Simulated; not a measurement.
# GaN (model cell, started as NiAs type): from the cell to its phonons, part 3 of 3

How does GaN (model cell, started as NiAs type) vibrate, and is this structure a minimum?

DFT PBEsol, scalar-relativistic, plane waves, PAW; PAW set soft_1.

So far. Step 6 (Relaxing to small forces for the phonons, k-mesh …): The forces vanish by symmetry and the pressure is 0.007 GPa, within the tolerances set. The cell now holds 9.62 Å³/atom. Step 7 (Modes at Γ): Before it was imposed, the acoustic sum rule was missed by 2.9e-5 eV/Å² and the charge sum rule by 0.0051 e. Small misses are needed for a sound result but don't prove that mesh and cutoff are converged. The relaxed cell has a = 2.969, c = 5.041 Å (conventional setting).

The structure was built from a prototype and need not be the compound's stable phase.

## Step 8: The dispersion

Stability and thermal properties need the whole zone. Linear response on a 3×3×2 q mesh gives force constants as far as a supercell of that size would, and the tensors from the zone-centre run are typed in so that the long-range dipole term is interpolated apart.

Contents of input.yaml:

```yaml
crystal:
  lattice:
    - [2.9690603486, 0.0, 0.0]
    - [-1.4845301743, 2.5712816873, 0.0]
    - [0.0, 0.0, 5.0411260807]
  atoms:
    - { symbol: Ga, position: [0.0, 0.0, 0.0] }
    - { symbol: Ga, position: [0.0, 0.0, 0.5] }
    - { symbol: "N", position: [0.3333333333, 0.6666666667, 0.25] }
    - { symbol: "N", position: [0.6666666667, 0.3333333333, 0.75] }
kpoints:
  mp_grid: { grid: [12, 12, 8] }
hamiltonian:
  xc: pbesol
  pseudopotentials: { kind: paw, paw: { folder: soft_1 }, xc_functional: pbe }
scf:
  occupations: { method: fixed }
output:
  eigenvalues: true
phonons:
  method: dfpt
  qmesh: [3, 3, 2]
  temperatures: { t_max: 1000, t_step: 50 }
  qpath:
    path:
      - [[0.0, 0.0, 0.0], [0.5, 0.0, 0.0], [0.33333333, 0.33333333, 0.0], [0.0, 0.0, 0.0], [0.0, 0.0, 0.5], [0.5, 0.0, 0.5], [0.33333333, 0.33333333, 0.5], [0.0, 0.0, 0.5]]
      - [[0.5, 0.0, 0.5], [0.5, 0.0, 0.0]]
      - [[0.33333333, 0.33333333, 0.5], [0.33333333, 0.33333333, 0.0]]
    npoints: 10
  non_analytic_term:
    high_frequency_dielectric_tensor: [[8.6835, 0.0, 0.0], [0.0, 8.6835, 0.0], [0.0, 0.0, 9.372]]
    born_effective_charges:
      - { species: Ga, tensor: [[3.4519, 0.0, 0.0], [0.0, 3.4519, 0.0], [0.0, 0.0, 3.7085]] }
      - { species: Ga, tensor: [[3.4519, 0.0, 0.0], [0.0, 3.4519, 0.0], [0.0, 0.0, 3.7085]] }
      - { species: "N", tensor: [[-3.4519, 0.0, 0.0], [0.0, -3.4519, 0.0], [0.0, 0.0, -3.7085]] }
      - { species: "N", tensor: [[-3.4519, 0.0, 0.0], [0.0, -3.4519, 0.0], [0.0, 0.0, -3.7085]] }
    source: "zone-centre run at this cell"
```

Command:

```bash
> dft run input.yaml --threads 4 --pin off --max-ram 10240MiB --backend cpu --events-out ev --progress --plain --runs-dir out
```

Numbers of over 12 decimals in the logs are rounded to 6 here.

The log of the run:

```text
Warning: phonons: the dynamical matrix that this run interpolates holds no multipole term above the dipole-dipole one, and a site of this crystal is no centre of inversion, so its interpolated transverse optical and acoustic branches and sound speeds can stay off near Gamma, and the density of states and the thermodynamics with them. What a run solves at a wave vector of phonons.qpoints, Gamma apart, where the deck admits one, is free of this, and under fd what a larger phonons.supercell samples
[...]
Crystal: 4 atoms, lattice volume = 38.485 Å³
Basis set: ecut = 420 eV, 737 PW (Γ), exchange–correlation on 40×40×72 points (8 copies of the dense FFT grid, shifted against one another)
Bands: 22, of which v1, the nominal top of the filled ones, is band 18 counted from 1 (17 counted from 0)
Symmetry: 24 space group operations
k-points: 95 of 1152
[...]
SCF iter   1: F=—  HF=-8244.196012 eV  |F-HF|=—  |Δ(HF+E_count)|=         —  Δρ=1.06e-1  dr2=2.83e0  ethr=3.10e-3  ⟨swp⟩=4.0  Hψ=7361  notcnv=0  defer=44
[...]
SCF iter   9: F=-8243.435540 eV  HF=-8243.435540 eV  |F-HF|=3.64e-12  |Δ(HF+E_count)|=  2.91e-11  Δρ=5.48e-8  dr2=4.88e-13  ethr=1.00e-12  ⟨swp⟩=5.4  Hψ=9777  notcnv=0
SCF 1 converged in 9 iterations: F = -8243.435540 eV  dr2 = 4.88e-13
[...]
DFPT response loops at q = (0, 0, 0) (fractional): preconditioner auto → Resta (q_TF=auto, 2.698 Å⁻¹)  ε∞=7.0 (no band partly filled); β = 1.00, the filter's whole step (`scf.mixing.beta` (0.50) is not read by the response loops at its default; to damp them type it under 1.00, their step now; it binds the ground state too); Broyden in place of MSR1
[...]
SCF converged after 9 iterations
Free energy (F): -8243.435540 eV
[...]
Internal energy: -8243.435540 eV  (E = F + TS)
E sigma→0 (E₀):  -8243.435540 eV
Fermi energy:    12.797996 eV
[...]
--- Band table (eV; the first three rows and the last of 95) ---
  k-point 0: bands = [... 14 lower, 12.2336, 12.2336, 12.6852, 12.6852, 14.4091, 17.3067, 21.9797, 23.1224]
  k-point 1: bands = [... 14 lower, 12.2555, 12.2555, 12.6725, 12.6725, 14.8784, 17.3395, 21.9030, 23.1398]
  k-point 2: bands = [... 14 lower, 12.3154, 12.3154, 12.6344, 12.6344, 15.7306, 17.3995, 21.7447, 23.2141]
  k-point 94: bands = [... 14 lower, 7.0539, 7.0539, 12.0211, 12.0211, 18.0832, 18.0832, 18.3613, 18.3613]
--- Phonons (Γ-DFPT): 4 representative perturbations + reference (Σ response iterations 13) ---
  ASR residual: 2.972e-5 → 0.000e0 eV/Å²; symmetrization residual: 4.045e-7 eV/Å²
  ASR residual per site (eV/Å²): 2.97e-5 2.97e-5 7.97e-6 7.97e-6
[...]
--- Phonons (arbitrary-q DFPT): 6 irreducible q on the 3×3×2 mesh ---
  q = [0.0000, 0.0000, 0.0000] (star 1, of the zone-centre solve; hermiticity 3.47e-8, symmetrization 1.76e-12): -19.72 -19.72 -0.00 -0.00 0.00 203.12 308.92 308.92 404.57 404.57 418.06 597.61
  q = [0.0000, 0.0000, -0.5000] (star 1, 4 solved perturbations in 761 linear systems a pass and spin channel, the states on 320 of 1152 k-point pairs; hermiticity 1.45e-8, symmetrization 2.64e-12): 10.73 10.73 10.73 10.73 284.58 284.58 358.97 358.97 358.97 358.97 608.36 608.36
[...]
sum rule: each row above includes the acoustic sum rule's correction from the zone centre's row sums; it moved no ω² by more than (0.39 cm⁻¹)²
  mesh force constants: q→R imaginary residual 1.09e-16; ASR residual 2.972e-5 → 0.000e0 eV/Å²; symmetrization residual 1.421e-14 eV/Å²
  interpolated dispersion: 94 rows × 12 modes
  density of states and harmonic sums: on the 24×24×12 q-mesh, interpolated from the force constants of a 3×3×2 supercell (with the dipole–dipole term of supplied tensors)
  largest difference from the sums on the solved wave vectors: F 7.01e-3 eV, S 2.95e-5 and C_V 2.20e-5 eV/K
  zero-point energy: 0.238020 eV/cell   skipped modes (ω ≤ 0): 26, of them read as no rigid motion or as one in doubt: 23 (1.910e-2 modes/cell left out, lowest -19.72 cm⁻¹)   left out of the sums: 1.63e-3 of the cell's modes: C_V's classical limit lies that fraction below 3 k_B per atom; for a crystal, a wire or a layer, F and S can be off by more, and a phonons.interpolated_qmesh denser along its periods is the remedy for the sampling
```

Wall time 3 min (4 threads of AMD EPYC 7R13 (Zen 3), shared host); peak memory 1.8 GiB.

Numbers from this step:

- sum-rule residual before enforcement: 2.97e-5 eV/Å²
- lowest frequency on the path: -19.72 cm⁻¹
- highest frequency on the path or at a solved wavevector: 629.5 cm⁻¹
- lowest mode on the q mesh (acoustic modes at Γ apart): -19.72 cm⁻¹

Frequencies (cm⁻¹) solved at each irreducible wavevector; negative means imaginary. Frequencies by wavevector, by row:

```
q in reciprocal lattice units  star  mode 1  mode 2  mode 3  mode 4  mode 10  mode 11  mode 12
                        0 0 0     1   -19.7   -19.7       0       0    404.6    418.1    597.6
                     0 0 -0.5     1    10.7    10.7    10.7    10.7      359    608.4    608.4
                   0 0.3333 0     6    48.7   103.2   123.2   174.5    518.3    554.5    619.6
                0 0.3333 -0.5     6   115.3   115.3   210.7   210.7    415.3    596.5    596.5
              0.3333 0.3333 0     2    57.7   174.6   174.6   240.9    567.4    571.7    571.7
           0.3333 0.3333 -0.5     2   186.7   186.7   220.3   220.3    529.7    584.1    584.1
```

Interpolated from a 3×3×2 q mesh, rough between the solved points, with the LO-TO term (at Γ the limit along the path; where Γ stands inside the path, tables give the limit on arrival). The phonon branches at the labelled points (cm⁻¹):

```
    point  branch 1  branch 2  branch 3  branch 4  branch 9  branch 10  branch 11  branch 12
        Γ       -20       -20         0         0       405        418        598        630
        M        55       121       128       202       451        491        601        615
        K        58       175       175       241       455        567        572        572
        Γ       -20       -20         0         0       405        418        598        630
        A        11        11        11        11       359        359        608        608
        L       134       134       216       216       438        438        611        611
        H       187       187       220       220       530        530        584        584
        A        11        11        11        11       359        359        608        608
jump to L       134       134       216       216       438        438        611        611
        M        55       121       128       202       451        491        601        615
jump to H       187       187       220       220       530        530        584        584
        K        58       175       175       241       455        567        572        572
```

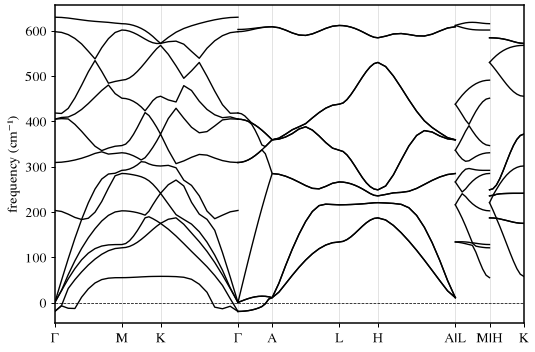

Phonon branches along the path.

The phonon density of states has structure finer than the step of the table below, so its rows give means over 25 cm⁻¹, whole bins alone (the curve runs from -22.5 to 632 cm⁻¹). Peaks (cm⁻¹: height): 132.5: 0.0447, 272.5: 0.0367, 322.5: 0.0285, 382.5: 0.0210, 442.5: 0.0209, 597.5: 0.0485.

Tetrahedra on a 24×24×12 mesh, mean over bins of 5 cm-1. Interpolated from a 3×3×2 q mesh, rough between the solved points. The phonon density of states by wavenumber; means over each step:

```
wavenumber (cm⁻¹)  phonon density of states (1/cm⁻¹/cell)
                0                                  8.9e-4
               25                                 0.00320
               50                                  0.0101
               75                                  0.0147
              100                                  0.0206
              125                                  0.0340
              150                                  0.0273
              175                                  0.0244
              200                                  0.0241
              225                                  0.0198
              250                                  0.0244
              275                                  0.0311
              300                                  0.0201
              325                                  0.0241
              350                                  0.0138
              375                                  0.0199
              400                                  0.0170
              425                                  0.0186
              450                                  0.0191
              475                                  0.0150
              500                                  0.0113
              525                                 0.00494
              550                                 0.00453
              575                                  0.0208
              600                                  0.0442
```

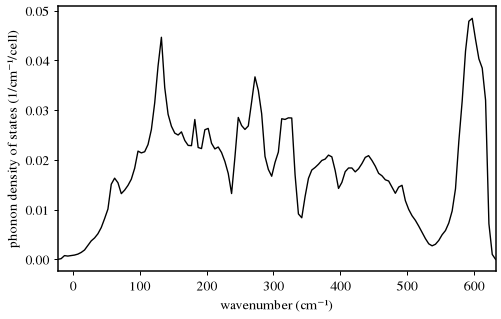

Phonon density of states against wavenumber.

The partial phonon density of states has structure finer than the step of the table below, so its rows give means over 50 cm⁻¹, whole bins alone (the curve runs from -29.7 to 658 cm⁻¹). Peaks (cm⁻¹: height): Ga 69.7: 0.0172, 104.3: 0.0292, 134.6: 0.0365, 177.9: 0.0280, 203.8: 0.0268, 273.0: 0.0225, 316.3: 0.0150; N 441.7: 0.0195, 597.4: 0.0449.

Phonopy on the run's constants, 21x21x11 mesh, Gaussian sigma 4.9 cm-1. Interpolated from a 3×3×2 q mesh, rough between the solved points. The partial phonon density of states by wavenumber; means over each step; values in 1/cm⁻¹/cell:

```
wavenumber (cm⁻¹)       Ga        N
                0  0.00105   1.0e-4
               50  0.00972   5.4e-4
              100   0.0201   7.3e-4
              150   0.0283   6.8e-4
              200   0.0209  0.00283
              250   0.0174  0.00736
              300   0.0141   0.0103
              350  0.00472   0.0123
              400  0.00183   0.0164
              450   3.8e-4   0.0175
              500   1.1e-4   0.0108
              550   5.3e-5  0.00657
              600  0.00128   0.0332
```

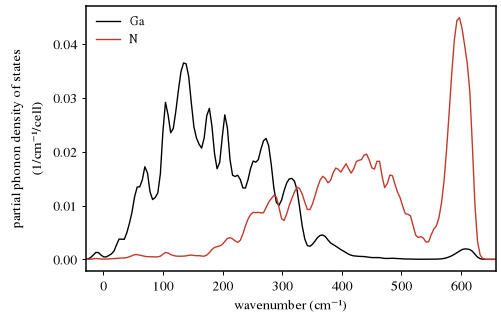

Partial phonon density of states against wavenumber.

Symmetry leaves 6 wavevectors to solve. The lowest mode among them, the acoustic zeros apart, lies at Γ and is imaginary, 19.7i cm⁻¹, so the energy falls along it.

## Step 9: Isotope substitution, element Ga, natural mass 69.723 amu

An isotope changes the mass and not the force constants, so no new electronic calculation is needed; the shifts show which modes move this element.

The same force constants with the mass of Ga changed from 69.723 to 70.925 u (phonopy, no LO-TO term). Both lists are sorted by frequency; levels can cross, so a row need not hold one and the same mode. Modes under 3 cm⁻¹ are left out. Isotope shifts, by row, the first 40 of 45 rows:

```
            q  rank  natural mass (cm⁻¹)  changed mass (cm⁻¹)
        0 0 0     1               -19.72               -19.55
        0 0 0     2               -19.72               -19.55
        0 0 0     6                203.1                202.8
        0 0 0     7                308.9                308.5
        0 0 0     8                308.9                308.5
        0 0 0     9                404.6                404.6
        0 0 0    10                404.6                404.6
        0 0 0    11                418.1                414.5
        0 0 0    12                597.6                597.6
     0 0 -0.5     1                10.73                10.65
     0 0 -0.5     2                10.73                10.65
     0 0 -0.5     3                10.73                10.65
     0 0 -0.5     4                10.73                10.65
     0 0 -0.5     5                284.6                282.5
     0 0 -0.5     6                284.6                282.5
     0 0 -0.5     7                  359                358.8
     0 0 -0.5     8                  359                358.8
     0 0 -0.5     9                  359                358.8
     0 0 -0.5    10                  359                358.8
     0 0 -0.5    11                608.4                607.7
     0 0 -0.5    12                608.4                607.7
   0 0.3333 0     1                 48.7                48.31
   0 0.3333 0     2                103.2                102.3
   0 0.3333 0     3                123.2                122.2
   0 0.3333 0     4                174.5                173.1
   0 0.3333 0     5                  214                213.9
   0 0.3333 0     6                266.2                264.1
   0 0.3333 0     7                333.1                  333
   0 0.3333 0     8                  336                333.2
   0 0.3333 0     9                463.2                463.2
   0 0.3333 0    10                518.3                518.3
   0 0.3333 0    11                554.5                554.4
   0 0.3333 0    12                619.6                619.2
0 0.3333 -0.5     1                115.3                114.3
0 0.3333 -0.5     2                115.3                114.3
0 0.3333 -0.5     3                210.7                208.9
0 0.3333 -0.5     4                210.7                208.9
0 0.3333 -0.5     5                250.4                248.4
0 0.3333 -0.5     6                250.4                248.4
0 0.3333 -0.5     7                372.2                371.9
```

A mode of this element alone would shift by -0.85 %. The highest zone-centre frequency without the field goes from 597.6 to 597.6 cm⁻¹ (+0.0 %).

## Step 10: Isotope substitution, element N, natural mass 14.007 amu

The same for N, from 14.01 to 15.00 u.

The same force constants with the mass of N changed from 14.007 to 15.000 u (phonopy, no LO-TO term). Both lists are sorted by frequency; levels can cross, so a row need not hold one and the same mode. Modes under 3 cm⁻¹ are left out. Isotope shifts, by row, the first 40 of 45 rows:

```
            q  rank  natural mass (cm⁻¹)  changed mass (cm⁻¹)
        0 0 0     1               -19.72               -19.72
        0 0 0     2               -19.72               -19.72
        0 0 0     6                203.1                197.4
        0 0 0     7                308.9                300.3
        0 0 0     8                308.9                300.3
        0 0 0     9                404.6                390.9
        0 0 0    10                404.6                390.9
        0 0 0    11                418.1                418.1
        0 0 0    12                597.6                577.5
     0 0 -0.5     1                10.73                10.71
     0 0 -0.5     2                10.73                10.71
     0 0 -0.5     3                10.73                10.71
     0 0 -0.5     4                10.73                10.71
     0 0 -0.5     5                284.6                283.2
     0 0 -0.5     6                284.6                283.2
     0 0 -0.5     7                  359                347.7
     0 0 -0.5     8                  359                347.7
     0 0 -0.5     9                  359                347.7
     0 0 -0.5    10                  359                347.7
     0 0 -0.5    11                608.4                590.7
     0 0 -0.5    12                608.4                590.7
   0 0.3333 0     1                 48.7                48.62
   0 0.3333 0     2                103.2                103.2
   0 0.3333 0     3                123.2                  123
   0 0.3333 0     4                174.5                174.3
   0 0.3333 0     5                  214                207.4
   0 0.3333 0     6                266.2                265.5
   0 0.3333 0     7                333.1                322.2
   0 0.3333 0     8                  336                335.5
   0 0.3333 0     9                463.2                447.8
   0 0.3333 0    10                518.3                500.8
   0 0.3333 0    11                554.5                536.4
   0 0.3333 0    12                619.6                600.4
0 0.3333 -0.5     1                115.3                115.2
0 0.3333 -0.5     2                115.3                115.2
0 0.3333 -0.5     3                210.7                210.7
0 0.3333 -0.5     4                210.7                210.7
0 0.3333 -0.5     5                250.4                249.4
0 0.3333 -0.5     6                250.4                249.4
0 0.3333 -0.5     7                372.2                360.9
```

A mode of this element alone would shift by -3.37 %. The highest zone-centre frequency without the field goes from 597.6 to 577.5 cm⁻¹ (-3.4 %).

## Step 11: Outcome

```json
{
  "space group after relaxation (within 0.01 Å)": "P6_3/mmc",
  "volume per atom": "9.62 Å³",
  "gap on the k-mesh": "1.21 eV",
  "highest optical mode at the zone centre (no LO-TO term)": "598 cm⁻¹",
  "top of the zone-centre spectrum with the field": "630 cm⁻¹",
  "lowest optical zone-centre mode": "-19.7 cm⁻¹",
  "mean high-frequency dielectric constant": "8.91",
  "largest Born charge (third of the trace)": "3.54 e",
  "lowest mode on the q mesh (acoustic modes at Γ apart)": "-19.7 cm⁻¹",
  "highest frequency on the path or at a solved wavevector": "630 cm⁻¹",
  "imaginary modes on the 3×3×2 q mesh": "yes"
}
```

In words: Modes are clearly imaginary (beyond 10i cm⁻¹) at 1 of the 6 irreducible wavevectors, most at Γ (19.7i cm⁻¹), so this structure is not a minimum of the energy. Without the field, the optical modes at Γ span -20 to 598 cm⁻¹ (negative means imaginary). The highest mode in this list at Γ, 597.6 cm⁻¹, is mostly motion of N (100 % of the kinetic energy). With the macroscopic field of the longitudinal modes the top of the zone-centre spectrum lies at 630 cm⁻¹, against 598 cm⁻¹ without it. Among the real modes, the strongest infrared line is at 309 cm⁻¹. Averaged over orientations, the strongest Raman line at 532 nm and 300 K is at 405 cm⁻¹. The tensors are the static, non-resonant ones, while 532 nm light (2.33 eV) lies above the computed gap. With the field response the log warns that the k mesh is coarse for the force constants too, so the frequencies may not be converged. The q mesh stands for a supercell only 8.9 Å across, so branches between the solved wavevectors are rough. The program warns that the interpolation holds no quadrupole term, so branches close to Γ can be off in this crystal. The PAW files were made for PBE and serve the other functionals too. The starting cell was built on a prototype and not taken from a measurement, so the phase need not exist. These are harmonic frequencies at zero temperature: anharmonic shifts, linewidths and thermal expansion are left out.

[Logs are printed without paths, hosts, clocks, repeated set-up lines and the standing remarks that a program may print on its own settings, such as how far it seeks lower states.]

[Hosts, paths, dates, database ids (printed as entryN), source tags and the programs' standing remarks are cut or masked in the printed files.]
